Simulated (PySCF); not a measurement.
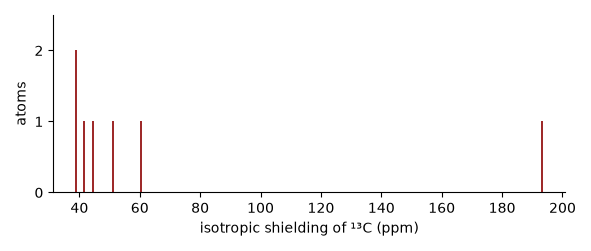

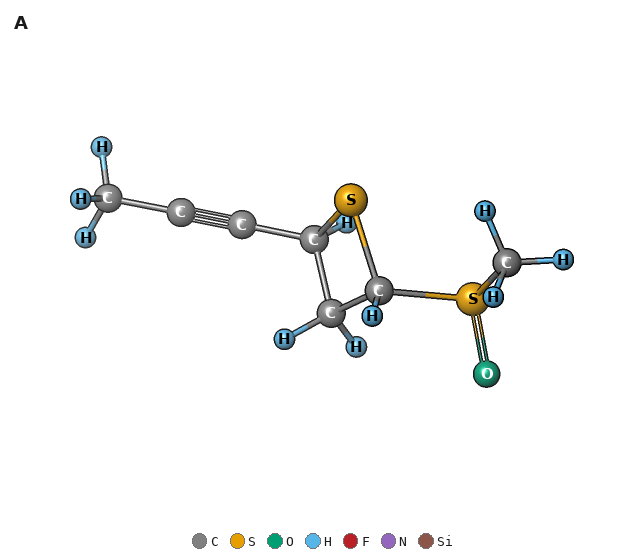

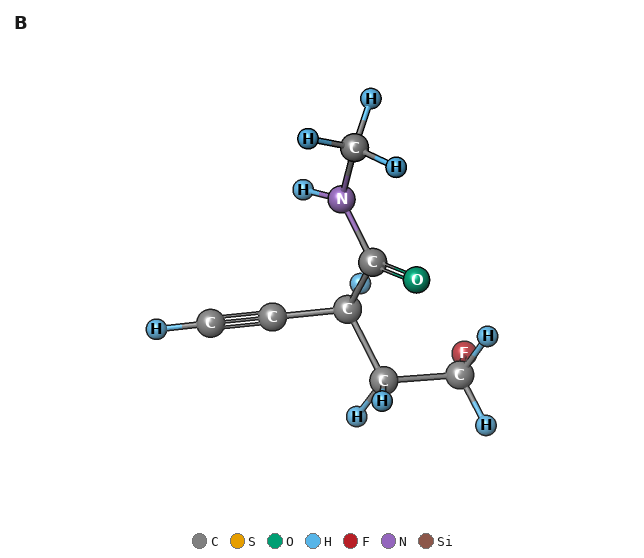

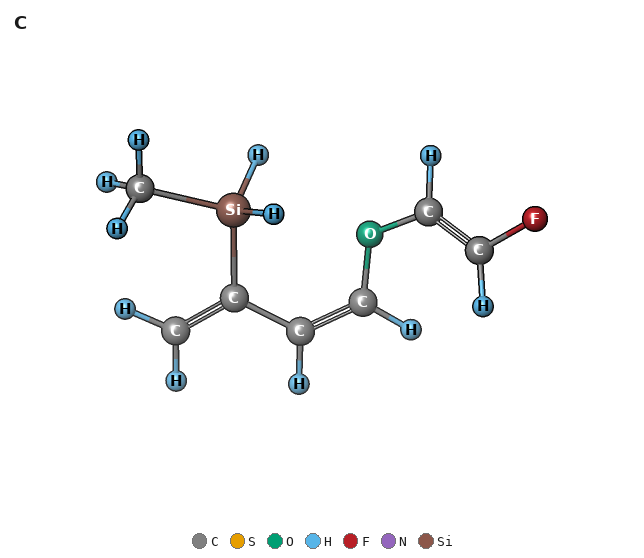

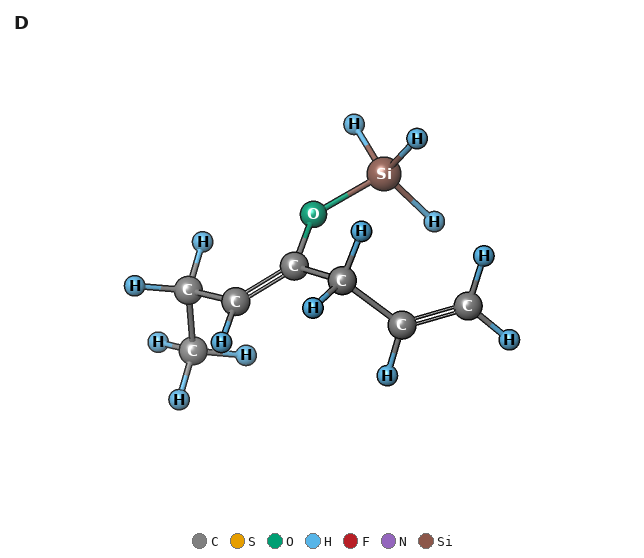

The sticks are computed shieldings of one of the molecules, for one fixed geometry (GFN2-xTB) with near-equal lines merged to their mean. Low shielding means a high chemical shift. Method: GIAO PBE0/pcSseg-1 NMR shielding, non-relativistic, gas phase (PySCF 2.14.0).

Which molecule gives this pattern?

C, `C=C(/C=C\O/C=C/F)[SiH2]C`. Its 7 C atoms give lines at 39.0 (2 atoms), 41.7, 44.6, 51.3, 60.4, 193.2 ppm.

The geometry is semi-empirical. Around Si such bond lengths and angles can be off by a tenth of an ångström or more and by several degrees, and values that hang on the shape move with them.

Time and hardware: 4 timed runs behind this (PBE0/pcSseg-1 NMR shielding; inputs of 20 to 23 atoms) took 89 to 96 s of wall time each, on one thread of Intel Xeon at 2.7 GHz. The hosts were shared with other jobs.
